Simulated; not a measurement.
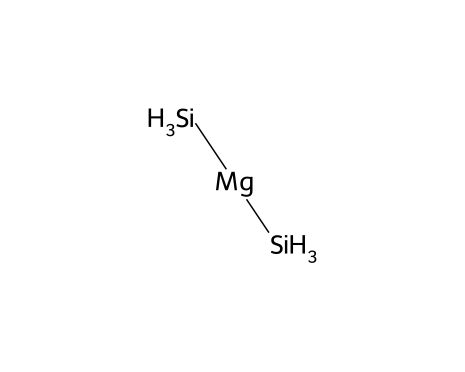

Source: calculation with the program.

A structural formula.

Give its SMILES.

[SiH3][Mg][SiH3]

What is the molecular formula?

H6MgSi2.

Run time: the PBE0-D4/def2-TZVP relaxation behind this (9 atoms in its input) took 17 s on 2 threads of Arm Neoverse V2. The host was shared, so the time is rough. The program was a development build.
